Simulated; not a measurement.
## Electronic structure of C₄H₅NO₂ (SMILES N#CCCOC=O) in real space

The calculation's input:

```
crystal:
  periodic: [false, false, false]
  atoms:
    - symbol: C
      position_ang: [1.609307, -0.417284, -1.292799]
    - symbol: C
      position_ang: [1.107453, -1.016884, -0.062684]
    - symbol: C
      position_ang: [-0.244037, -1.702312, -0.232097]
    - symbol: C
      position_ang: [-1.751818, 0.047511, 0.160595]
    - symbol: "N"
      position_ang: [2.001088, 0.054368, -2.273659]
    - symbol: O
      position_ang: [-1.238208, -0.812984, -0.719529]
    - symbol: O
      position_ang: [-1.436351, 0.129887, 1.312680]
    - symbol: H
      position_ang: [1.841154, -1.757758, 0.294169]
    - symbol: H
      position_ang: [1.031054, -0.239963, 0.713848]
    - symbol: H
      position_ang: [-0.186158, -2.509066, -0.973820]
    - symbol: H
      position_ang: [-0.555941, -2.115162, 0.739045]
    - symbol: H
      position_ang: [-2.518030, 0.671754, -0.341883]
basis:
  gaussian:
    orbitals: def2-SVPD
hamiltonian:
  xc: pbe0
output: {forces: true, orbitals: {seedname: orbitals}}
```

Run with:

```sh
dft run input.yaml --threads 2 --pin off --max-ram 4350MiB --events-out events.jsonl --progress --plain --runs-dir runs
```

Geometry: PBE0-D3(BJ)/def2-SVP.

All numbers below come from an electronic-structure code, isolated molecule in a Gaussian basis; Kohn-Sham density functional theory, functional PBE0.

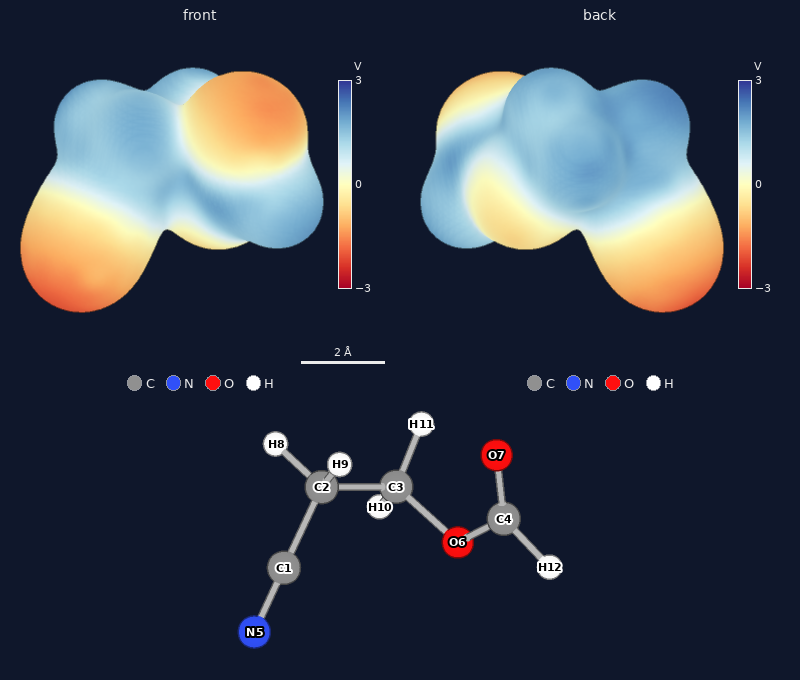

Figure 1. The electrostatic potential painted on the density surface at 0.004 e/bohr³, seen from the front and from behind; the colour scale runs from red (negative) to blue (positive). The bare structure is drawn below in the same view.

Where is the surface potential most negative and most positive?

The most negative region (about −2.0 V) lies over N5, the most positive (about +2.1 V) over H8. N5 is a likely acceptor of a hydrogen bond.

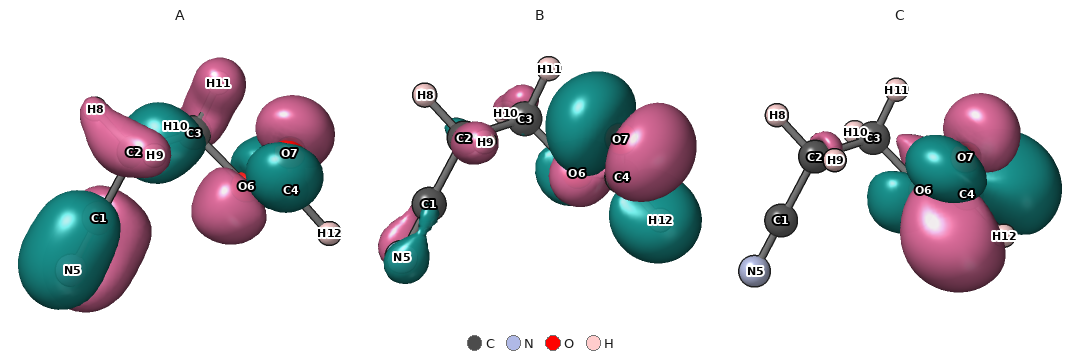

Figure 2. Three frontier orbitals at ±0.1 Å⁻³ᐟ² (teal and pink are the two phases), in no order.

Order the three orbitals by energy and name them.

A is the HOMO−1 (−9.44 eV). By Hirshfeld shares it lies mainly on N5 (about 25 %), O6 (about 20 %), O7 (about 15 %), C1 (about 15 %), C2 (about 10 %) and C3 (about 10 %). B is the HOMO (−8.88 eV). Its weight (Hirshfeld) is mainly on O7 (about 60 %), C4 (about 10 %), O6 (about 10 %) and H12 (about 5 %). C is the LUMO (−0.58 eV). By Hirshfeld shares it lies mainly on C4 (about 45 %), O7 (about 25 %), O6 (about 10 %) and H12 (about 10 %); π-antibonding (π*) across C4–O7.

What is the HOMO–LUMO gap?

8.30 eV between the orbital energies.

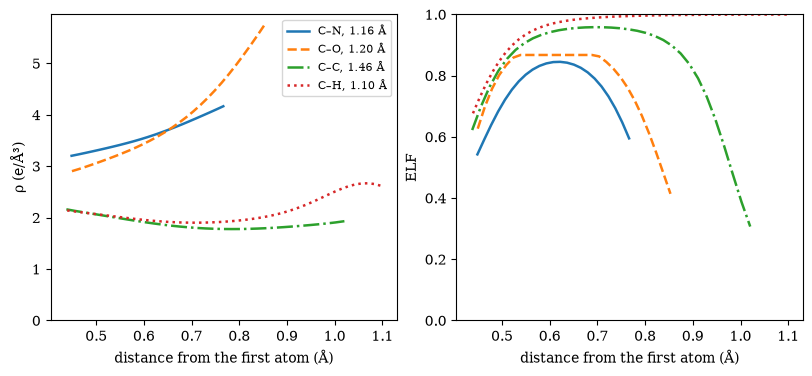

Figure 3. Electron density and electron localisation function along straight lines between neighbouring atoms. The curves leave out the atomic cores.

What can be read from the curves?

C–N (1.16 Å): ρ is about 3.5 e/Å³ halfway; the ELF peaks at about 0.85 between the atoms (a short, multiple covalent bond).
C–O (1.20 Å): ρ is about 3.4 e/Å³ halfway; the ELF peaks at about 0.85 between the atoms (a multiple bond).
C–C (1.46 Å): the density is about 1.8 e/Å³ at the midpoint; the ELF peaks at about 0.95 between the atoms; localised, covalent bonding.
C–H (1.10 Å): ρ at the midpoint is about 2 e/Å³; the ELF climbs to about 1 towards the hydrogen, as it does in any bond to H; a covalent bond by its length.

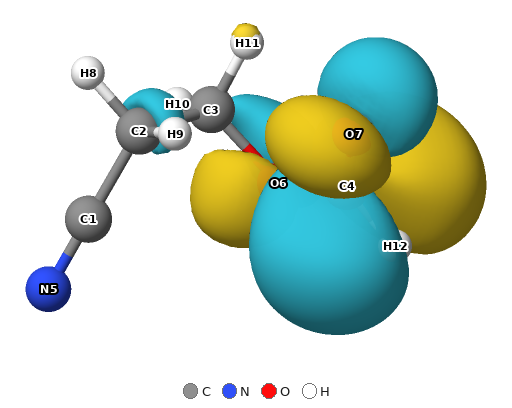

Figure 4. One frontier orbital at ±0.08 Å⁻³ᐟ² (yellow and cyan are the two phases), seen at a tilt.

Which orbital is it: HOMO or LUMO?

The LUMO, at −0.58 eV. Its weight (Hirshfeld) is mainly on C4 (about 45 %), O7 (about 25 %), O6 (about 10 %) and H12 (about 10 %); π-antibonding (π*) across C4–O7.

Cost: the run behind this (12 atoms in its input) took 6.3 s on 2 threads of Intel Xeon at 2.7 GHz. The host was shared, so the time is rough. The program was a development build.
